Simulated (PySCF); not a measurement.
```
atom    x (Å)    y (Å)    z (Å)
   C   3.2086  -0.5522  -0.0015
   C   2.3179   0.4016   0.1908
   C   1.2578   0.7880  -0.7995
   C  -0.1034   0.4847  -0.2266
   C  -0.8717   1.4816   0.2030
   O  -2.0974   1.4462   0.8175
   C  -2.9106   0.3692   0.8018
   O  -3.9577   0.4391   1.3969
  Si  -2.3525  -1.1851  -0.1746
   C  -0.4655  -0.9683  -0.1114
   H   3.9478  -0.8017   0.7404
   H   3.2438  -1.1200  -0.9172
   H   2.2966   0.9576   1.1187
   H   1.4014   0.2302  -1.7274
   H   1.3392   1.8555  -1.0160
   H  -0.5472   2.5117   0.1326
   H  -2.8645  -1.0662  -1.5425
   H  -2.8231  -2.3813   0.5121
   H   0.0463  -1.5351  -0.8893
   H  -0.0710  -1.3449   0.8383
```

Geometry: GFN2-xTB.

These are results of PySCF, PBE0/pcSseg-1, SCF density, gas phase, non-relativistic, not measurements.

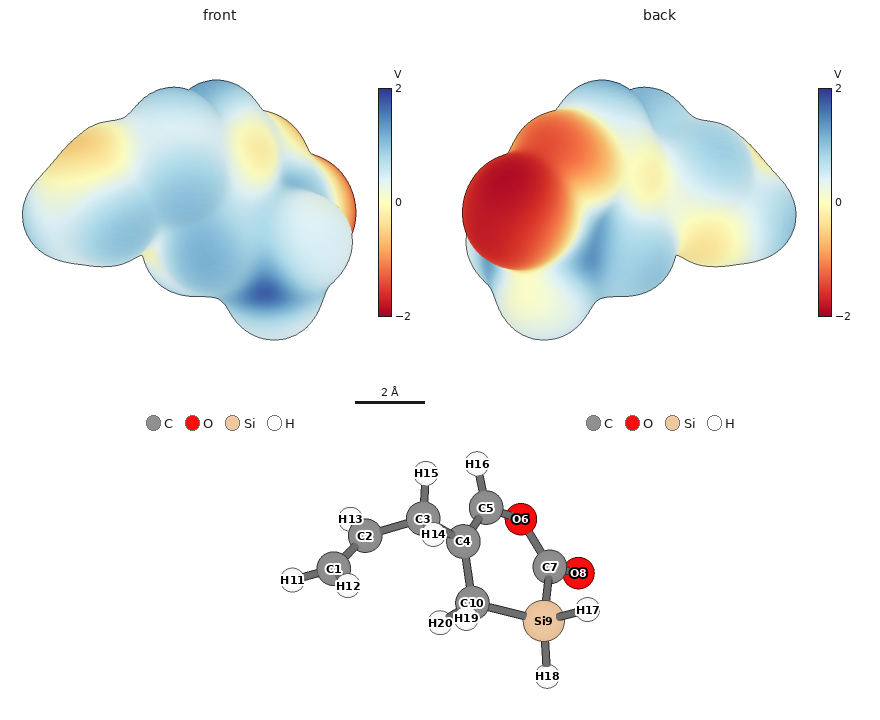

C7H10O2Si (SMILES C=CCC1=COC(=O)[SiH2]C1). The molecular electrostatic potential painted on the density surface at 0.002 e/bohr³, seen from the front and from behind; the colour scale runs from red (negative) to blue (positive). The bare structure is drawn below in the same view.

Where is the surface potential most negative and most positive?

The most negative region (about −1.9 V) lies over O8, the most positive (about +1.6 V) over Si9. O8 is a likely acceptor of a hydrogen bond.

How polar is the molecule by this calculation?

Its dipole moment is 4.37 D.

Timing: the PBE0/pcSseg-1 NMR shielding run behind this (20 atoms in its input) needed 48 s of wall time on one thread of Intel Xeon 6975P-C, with a peak memory of 0.99 GiB. The host was shared, so the time is rough.
